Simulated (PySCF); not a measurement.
**SiH₂OF: single-point calculation**

- system: SiH₂OF, multiplicity 2, SMILES O[SiH]F
- method: M06-2X/def2-TZVPP, UKS (PySCF 2.14.0)

The geometry was optimised with PBE0-D4/def2-TZVP.

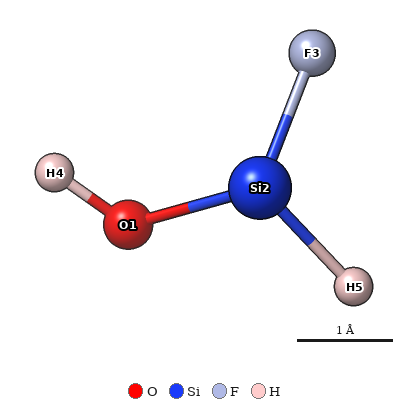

*The input geometry (ball-and-stick view, seen on its broad side; atoms are numbered from 1 in the order of the input).*

Bond lengths as drawn: F–Si 1.60 Å, H–O 0.96 Å, H–Si 1.49 Å and O–Si 1.64 Å.

The input (input.py):
```python
from pyscf import gto, dft

molecule = gto.Mole()
molecule.atom = '''
O     -1.110711    -1.718409    -0.563161
Si     0.549546     0.414050     0.940069
F      0.381891     3.083453    -0.483097
H     -2.906561    -1.514498    -0.687826
H      3.217399    -0.472494     0.777399
'''
molecule.max_memory = 1860
molecule.unit = 'bohr'
molecule.spin = 1
molecule.verbose = 3
molecule.basis = 'def2-tzvpp'
molecule.build()

myscf = dft.UKS(molecule, xc='m06-2x')
myscf.conv_tol = 1e-10
myscf.grids.level = 5
myscf.kernel()
if not myscf.converged:
    myscf = myscf.newton().run(myscf.mo_coeff, myscf.mo_occ)

e_final = myscf.e_tot
print('Final energy', e_final)
```

Run on 1 thread of Arm Neoverse V1, 24 GiB of memory available, shared host.

Launched with:
```bash
OMP_NUM_THREADS=1 python input.py
```

Output:
```
WARN: HOMO -0.163115817168453 >= LUMO -0.163115817168446

converged SCF energy = -465.828970115567  <S^2> = 0.75228008  2S+1 = 2.0022788
Final energy -465.82897011556724
```

Results in brief:

| quantity | value |
| --- | --- |
| outcome | converged |
| total energy | −465.828970 hartree |
| basis functions | 132 |
| ⟨S²⟩ | 0.752 |
| dipole moment | 1.52 D |
| wall time | 1.8 min |
| peak memory | 0.85 GiB |
